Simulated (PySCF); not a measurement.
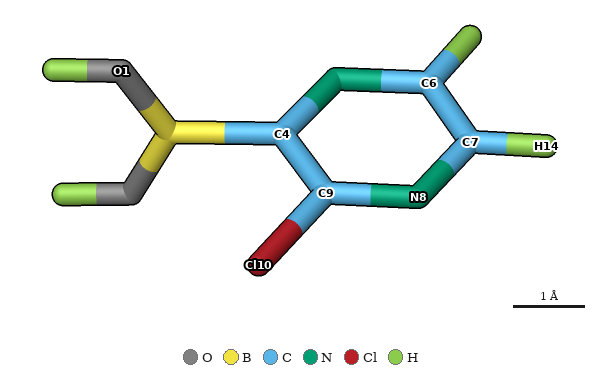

The structure (stick view, seen at a tilt; atoms are numbered from 1 in the order of the input).

# NMR shielding calculation, with input and output: C$_{4}$H$_{4}$BClN$_{2}$O$_{2}$

C$_{4}$H$_{4}$BClN$_{2}$O$_{2}$, SMILES OB(O)c1nccnc1Cl, computed with GIAO wB97X-D/pcSseg-1 NMR shielding, non-relativistic, IEF-PCM dichloromethane (PySCF 2.14.0).

The geometry comes from this level: GFN2-xTB. Figures and captions count atoms from 1; the log counts them from 0 in places.

Input
```
{"job": {"xc": "wB97X-D", "basis": "pcSseg-1", "solvent": "dichloromethane", "kind": "nmr", "pop": false}, "charge": 0, "multiplicity": 1}
O      2.221295     0.533926    -1.321497
B      1.697965     0.363467    -0.093520
O      2.387995     0.355380     1.061798
C      0.124203     0.113239    -0.001976
N     -0.722543     1.126299     0.133900
C     -2.021696     0.869597     0.206160
C     -2.512157    -0.424308     0.143066
N     -1.689933    -1.455075     0.007453
C     -0.404685    -1.185590    -0.062945
Cl     0.649692    -2.526625    -0.238516
H      3.167310     0.672458    -1.393350
H      3.336529     0.489318     1.021511
H     -2.669216     1.727759     0.316454
H     -3.565436    -0.660319     0.199295
```

The first line tells a small driver script what to run in PySCF; the rest is the geometry in Å.

Machine: 1 CPU thread, shared host.

Command:
```bash
OMP_NUM_THREADS=1 python <driver script> task.json out
```

What the program printed
```
coarse grid: 13832 points
cycle   1  E = -899.4717218033  dE =  2.272e+00  |g| = 9.461e-01  |ddm| = 3.671e+00
cycle   2  E = -899.4725071912  dE = -7.854e-04  |g| = 1.021e+00  |ddm| = 1.199e+00
cycle   3  E = -899.6501197249  dE = -1.776e-01  |g| = 6.135e-02  |ddm| = 5.874e-01
cycle   4  E = -899.6509811692  dE = -8.614e-04  |g| = 3.805e-02  |ddm| = 1.074e-01
cycle   5  E = -899.6513319411  dE = -3.508e-04  |g| = 1.126e-02  |ddm| = 4.820e-02
cycle   6  E = -899.6513681253  dE = -3.618e-05  |g| = 2.851e-03  |ddm| = 1.701e-02
cycle   7  E = -899.6513709560  dE = -2.831e-06  |g| = 1.011e-03  |ddm| = 6.010e-03
final grid: 133680 points
cycle   8  E = -899.7272233620  dE = -2.167e-04  |g| = 6.787e-03  |ddm| = 4.206e-02
cycle   9  E = -899.7272275724  dE = -4.210e-06  |g| = 6.235e-03  |ddm| = 1.224e-02
cycle  10  E = -899.7272348458  dE = -7.273e-06  |g| = 8.071e-04  |ddm| = 4.343e-03
cycle  11  E = -899.7272350178  dE = -1.720e-07  |g| = 4.395e-04  |ddm| = 1.390e-03
cycle  12  E = -899.7272350658  dE = -4.797e-08  |g| = 7.872e-05  |ddm| = 5.198e-04
cycle  13  E = -899.7272350687  dE = -2.912e-09  |g| = 4.280e-05  |ddm| = 2.001e-04
cycle  14  E = -899.7272350693  dE = -6.034e-10  |g| = 1.359e-05  |ddm| = 5.691e-05
```

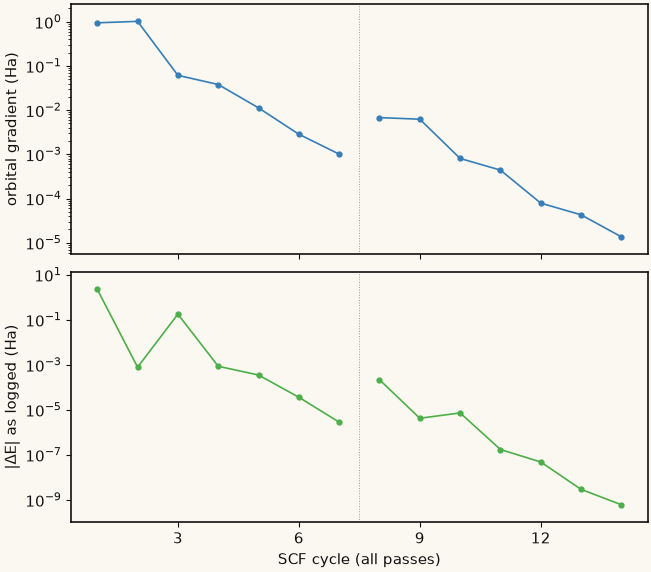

Convergence of the self-consistent field: orbital gradient and size of the energy change against the SCF cycle. The dotted line marks the change from a coarse to the final integration grid. The first 7 cycles use a coarse grid, the final grid takes over at cycle 8, and the field converges after 14 cycles in all.

```
converged SCF energy = -899.7272350693

GIAO shielding tensors (ppm)
atom      isotropic    diamagn.    paramagn.     s11        s22        s33       span
  0 O      219.643     387.374    -167.732    120.555    257.676    280.696    160.141
  1 B       77.665     192.935    -115.271     55.215     78.941     98.838     43.622
  2 O      219.644     387.387    -167.743    120.571    257.688    280.672    160.101
  3 C       22.621     258.722    -236.101    -67.437     -9.004    144.304    211.742
  4 N     -121.602     330.449    -452.051   -461.355   -206.910    303.460    764.815
  5 C       36.772     252.751    -215.980    -76.048     30.340    156.024    232.072
  6 C       36.594     254.271    -217.677    -66.711     29.594    146.898    213.609
  7 N      -90.710     331.111    -421.821   -364.277   -178.247    270.395    634.672
  8 C       24.572     254.525    -229.953    -82.817     58.857     97.677    180.495
  9 Cl     683.186    1147.422    -464.236    517.779    538.405    993.374    475.594
 10 H       26.577      28.355      -1.778     21.082     21.187     37.461     16.379
 11 H       26.579      28.359      -1.780     21.084     21.192     37.463     16.378
 12 H       22.913      29.388      -6.475     19.769     22.810     26.159      6.390
 13 H       23.074      28.538      -5.464     19.374     23.648     26.200      6.826
```

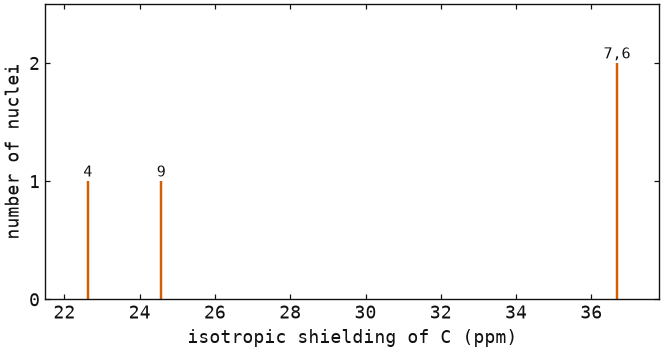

Isotropic shieldings of the carbon nuclei in this fixed geometry, labelled by atom number; shielding grows to the right, so chemical shift grows to the left. The least shielded is C4 (22.6 ppm), the most shielded C6 (36.8 ppm).

Key numbers

```csv
quantity,value
outcome,converged
total energy,−899.727235 hartree
HOMO,−9.42 eV
LUMO,0.11 eV
dipole moment,3.18 D
"isotropic shielding, O",219.6 ppm
"isotropic shielding, B",77.7 ppm
"isotropic shielding, C",22.6 to 36.8 ppm
"isotropic shielding, N",−121.6 to −90.7 ppm
"isotropic shielding, Cl",683.2 ppm
wall time,31 s
peak memory,1 GiB
```

Hardware used: one thread of AMD EPYC 7B13. The machine was shared with other jobs.
